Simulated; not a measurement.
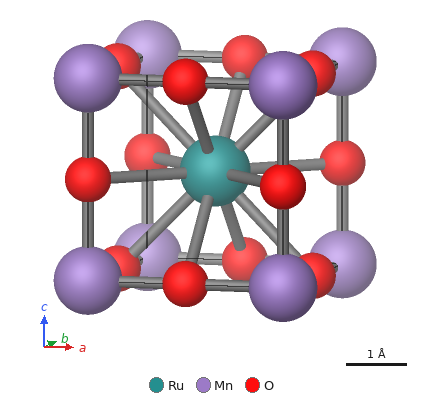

A ball-and-stick rendering, viewed slightly off an axis. One conventional unit cell is framed, with atoms on its boundary repeated. Cell: a = 3.45 Å, b = 3.45 Å, c = 3.45 Å, α = 90.00°, β = 90.00°, γ = 90.00°.

Where the cell comes from: a generated cell, made by putting these elements into a known structure type (the compound may or may not exist in this form). No relaxation was applied. A calculation with the program used it as input.

> What structure is drawn here?

The material is MnRuO3. The structure has Pm-3m (No. 221) symmetry and a primitive cubic lattice. The prototype is cubic perovskite. The cell holds 5 atoms (1 Mn, 1 Ru, 3 O), Z = 1. About every Ru there are twelve O in a cuboctahedral arrangement at about 2.4 Å. Mn is coordinated by six O in an octahedral arrangement at about 1.7 Å. The neighbours of O are four Ru and two Mn in a distorted octahedral arrangement (about 2.4 Å to Ru, 1.7 Å to Mn). Not all metal-metal contacts are counted. The bonds build a three-dimensional framework.

Results below were computed with an electronic-structure code, DFT, PAW plane waves, PBE+U; the settings were 420 eV cutoff, k-points about 0.32 Å⁻¹ apart, Fermi-Dirac smearing of 0.1 eV, U_eff = 2.07 eV on Mn d, collinear spins.

> Which atoms carry magnetic moments in this run, and how do they order?

The state reached is ferrimagnetic. Sizes: Mn 1.8 μB and Ru 2.8 μB; net moment 2.8 μB in the run's cell of 10 atoms.

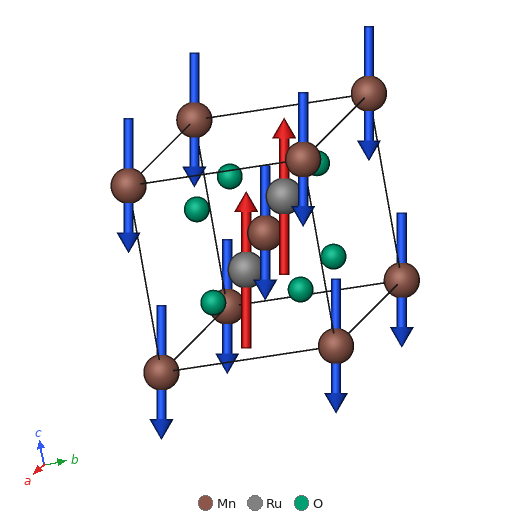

Site moments above 0.25 μB as arrows, small induced ones on non-metal atoms left out (red along the largest or up, blue against, purple across). The run's cell of 10 atoms is drawn, so axes and origin can differ from the first picture.

> What does the calculation say: metal or gapped?

A metal: bands cross the Fermi level.

> How charged are the atoms, by the Bader scheme?

Mn +1.89 e; Ru +1.28 e; O -1.05 e.

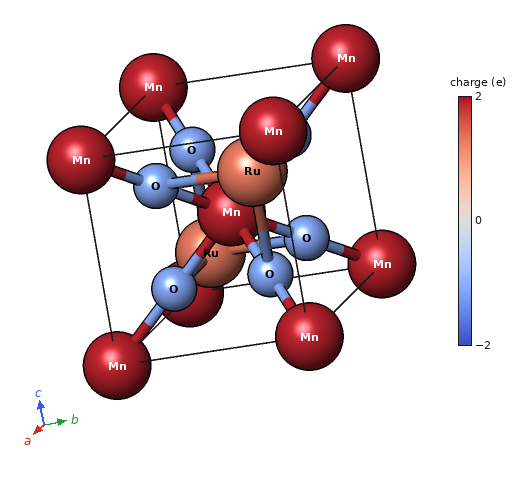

The atoms coloured by those charges. The run's cell of 10 atoms is drawn, so axes and origin can differ from the first picture.

> Do the forces and the stress vanish for this geometry?

No. All forces vanish to within 0.01 eV/Å. The pressure is 80.9 GPa, so the cell would expand.

Time and hardware: the run behind this (10 atoms in its input) took 46 s of wall time on 2 threads (processor not recorded). The program was a development build.
